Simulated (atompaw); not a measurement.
# Run report: As, pseudopotential generation

- system: arsenic (As, Z = 33), core [Ar] 3d10, reference valence 4s1.5 4p3.5, valence charge 5.
- method: PAW (atompaw) potential, PBEsol, scalar-relativistic, made with atompaw 4.2.0.5

The input:
```
As 33
GGA-PBESOL scalarrelativistic loggrid 1500 logderivrange -3 5 201
4 4 3 0 0 0
4 0 1.5
4 1 3.5
0 0 0
c
c
c
v
c
c
v
c
2
1.45 1.25 1.15 1.20
y
2.2
n
y
0.85
n
y
0.45
n
custom polynom vanderbiltortho sinc
3 0 troulliermartins
1.45
1.45
1.45
1.45
1.45
```

The lines that ask for output files, and the closing END, are left off the end of the input.

Hardware: 1 CPU thread, shared host.

Launched with:
```bash
atompaw < As.input > As.log
```

Log:
```
 Completed calculations for As (AE)

 Exchange-correlation type: GGA, Perdew-Burke-Ernzerhof modified (PBEsol)

 Radial integration grid is logarithmic
 r0 =   2.5579037E-04 h =   8.4410822E-03   n =      1500 rmax =   8.0000000E+01

 Scalar relativistic calculation

 AEatom converged in  44 iterations
   nz     =  33.00
   delta  =       2.631985267994E-17

 All Electron Orbital energies:
  n  l      occupancy      energy
  1  0      2.0000000E+00 -8.6073715E+02
  2  0      2.0000000E+00 -1.0924878E+02
  3  0      2.0000000E+00 -1.4021279E+01
  4  0      1.5000000E+00 -1.0989637E+00
  2  1      6.0000000E+00 -9.5830369E+01
  3  1      6.0000000E+00 -9.8728038E+00
  4  1      3.5000000E+00 -4.0612119E-01
  3  2      1.0000000E+01 -3.0488000E+00

 Total energy
   Total                    :    -4518.06910081561182

 ---
 Completed calculations for As (SC)

 Exchange-correlation type: GGA, Perdew-Burke-Ernzerhof modified (PBEsol)

 Radial integration grid is logarithmic
 r0 =   2.5579037E-04 h =   8.4410822E-03   n =      1500 rmax =   8.0000000E+01

 Scalar relativistic calculation

 SCatom converged in   1 iterations
   nz     =  33.00
   delta  =       4.832557356062E-18

 Valence Electron Orbital energies:
  n  l      occupancy      energy
   4  0      1.5000000E+00 -1.0989637E+00
   4  1      3.5000000E+00 -4.0612119E-01

 Total energy
   Total                    :    -4518.06910081489059
   Valence                  :     -172.06322741081806

 PAW parameters:
       lmax =            2
         rc =    1.4511256307929303
        irc =         1025
   rc_shape =    1.2571081397432471
    rc_vloc =    1.1553290705381800
    rc_core =    1.2051448576681847
   Vloc: Norm-conserving Troullier-Martins with l= 3;e=   0.0000E+00
   Projector type: polynomial pseudization + Vanderbilt ortho.
   Sinc^2 compensation charge shape zeroed at   1.2571E+00

 Number of basis functions     5
 No.   n  nodes  l      Energy         Cp coeff         Occ
  1    4    3    0   -0.1098964E+01  0.2611238E+02  0.1500000E+01
  2  999    4    0    0.2200000E+01  0.3664662E+01  0.0000000E+00
  3    4    2    1   -0.4061212E+00  0.6370198E+03  0.3500000E+01
  4  999    3    1    0.8500000E+00  0.1425378E+03  0.0000000E+00
  5  999    1    2    0.4500000E+00  0.3480474E+01  0.0000000E+00

 Eigenvalues of overlap operator (in the basis of projectors):
    1        1.27077458E+00
    2        5.04355386E+00
    3        6.99032343E+02
    4        1.84229700E+03
    5        5.49892336E+04

 Orbital leakage outside PAW augmentation regions
   orb  is_core?  %out_of_sphere
   1 0    T           0.00
   2 0    T           0.00
   3 0    T           0.27
   4 0    F          73.89
   2 1    T           0.00
   3 1    T           0.62
   4 1    F          87.72
   3 2    T           3.49

 Summary of PAW energies
   Total valence energy     :   -172.06320529870703
   Smooth energy            :     29.42960479660225
   One center               :   -201.49281009530930
   Smooth kinetic           :      4.74834965864546
   Vloc energy              :     -0.10249199991566
   Smooth exch-corr         :    -13.13733245584244
   One-center xc            :   -150.76393580316372
```

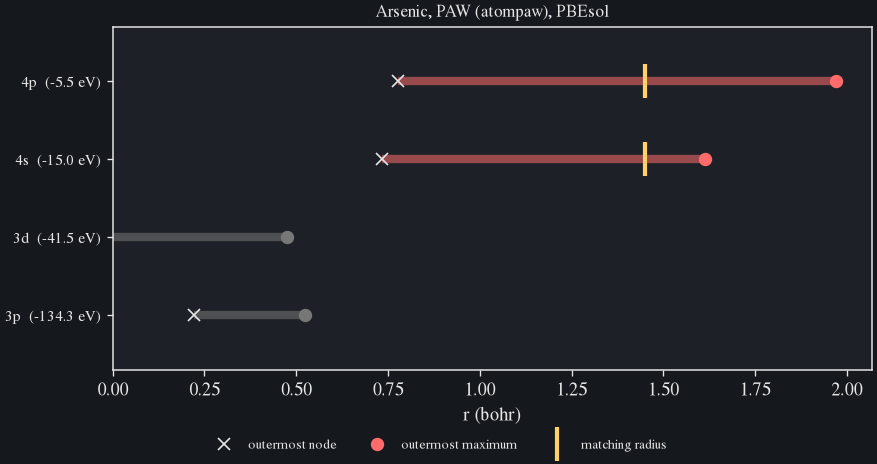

Outer shells of the all-electron reference atom: each bar runs from the outermost node (or the nucleus) to the outermost maximum of u(r); the tick is the radius chosen for the pseudo-wave. Shells without a tick have no pseudo-wave of their own. Levels, nodes and maxima are from ld1.x, scalar-relativistic.

- Radii against the shells: 4s: 1.45 bohr, between node and maximum; 4p: 1.45 bohr, between node and maximum.

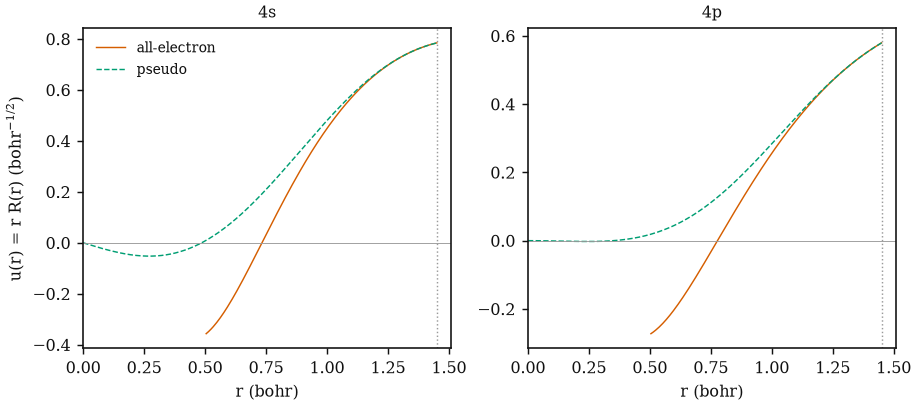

All-electron valence functions (solid) with their pseudo partners (dashed). Dotted lines mark the matching radii. The innermost oscillations of some all-electron curves aren't drawn. Pseudo-waves: 4s has a node at about 0.5 bohr; 4p has a shallow node near 0.3 bohr. The node in 4s is a flaw: the lowest valence state of a channel should be nodeless.

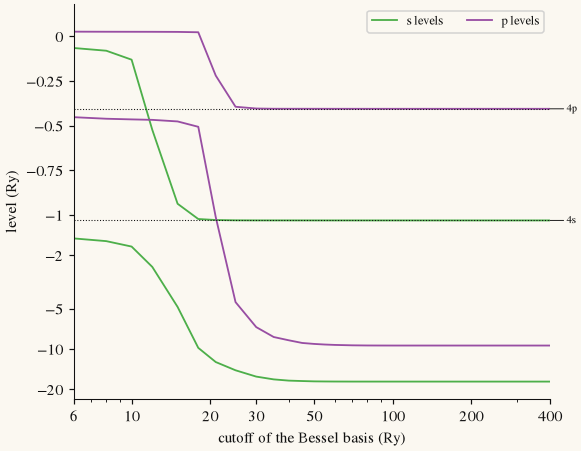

The pseudo-atom Hamiltonian at the reference potential is diagonalised in spherical Bessel functions (20 bohr box) up to the cutoff. Curves: the lowest levels of each channel that holds a bound state. Dotted lines: the all-electron valence levels.

- Ghost states: below the valence levels: s at -238.5 eV, p at -128.4 eV. A ghost is a state of the pseudo-atom that lies below a valence level of its channel, or is bound in a channel without one, and matches no all-electron valence level; bound levels above the valence ones can be real empty states. The p ghost lies close to the 3p core level of the all-electron atom (-9.87 Ry), so the potential binds a state that should have stayed in the core. In Ry: s -17.53, p -9.43.
- All-electron valence levels: 4s: -1.10 Ry; 4p: -0.41 Ry.
- Onset of the ghost: the lowest s curve lies clearly below the lowest valence level of its channel already at the lowest cutoff, 6 Ry, and ends at -17.53 Ry.

Summary:

- outcome: generated, with a ghost state
- cutoffs needed: 30 Ry and 50 Ry (the cutoffs, on a coarse ladder, from which the occupation-weighted sum of valence levels, in a spherical-Bessel basis at the reference potential, stays within 10 and 1 mRy of its value at 400 Ry); ghost states and empty shells don't enter this sum
- ghost test: ghost states below the valence levels: s at -238.5 eV, p at -128.4 eV (spherical-Bessel basis up to 400 Ry, 20 bohr box)
- lowest eigenvalue of the overlap operator S in a Bessel basis (separate test): 0.28 (s channel)
- overlap eigenvalues printed by atompaw (projector basis): 1.27, 5.04, 699, 1.84e+03, 5.5e+04
- share of each valence orbital outside the PAW sphere: 4s 74 %, 4p 88 %
- range over which the phases arctan(r u′/u) at the test radius agree within 0.05 rad (a looser test near the poles than one of phase shifts): s: over the whole range computed; p: over the whole range computed; d: between about -1.0 and 1.0 Ry
- valence energy, all-electron and PAW: −172.0632 and −172.0632 Ry
- wall time: 9.6 s

Remarks:

The potential has a bound ghost state, so it can't be used as it stands. The scattering phases part by more than π/2 and stay apart in d from about 1.6 Ry: a level there is either far displaced or one that only the pseudo-atom has.
